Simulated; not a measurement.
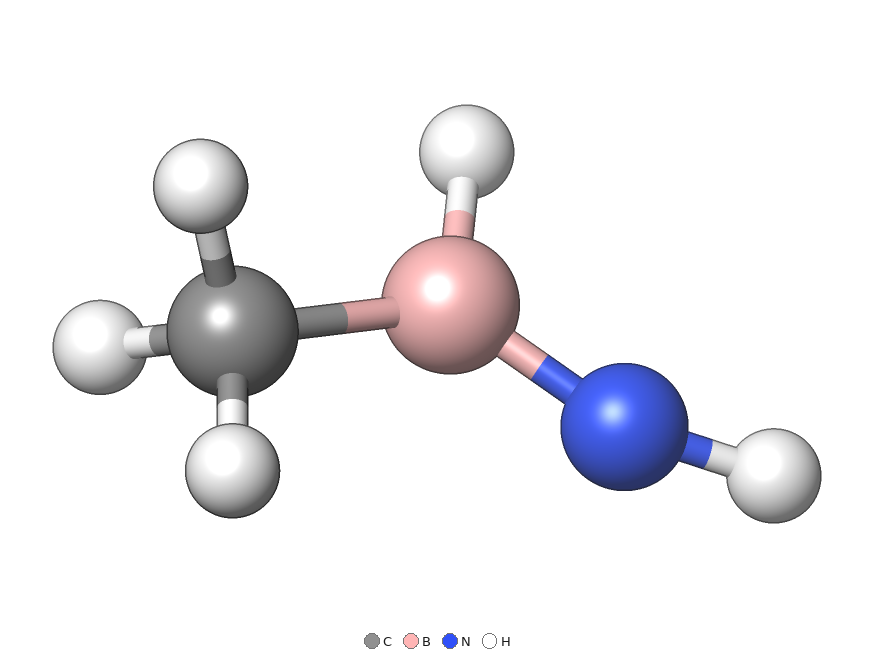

The species is neutral and a spin doublet. Computed geometry: PBE-D4/def2-SVP optimisation. No frequency run is at hand to confirm it as a minimum. Properties computed with UKS PBE-D4/def2-SVP.

Question: What is the ⟨S²⟩ of the determinant?

Answer: 0.755.

Question: What is the dipole moment?

Answer: 0.89 D.

Question: Estimate the dispersion correction.

Answer: −8.7 kJ/mol.

Run time: the run behind this (8 atoms in its input) needed 16 s on 2 threads of Arm Neoverse V2. The host was shared with other jobs. The program was a development build.
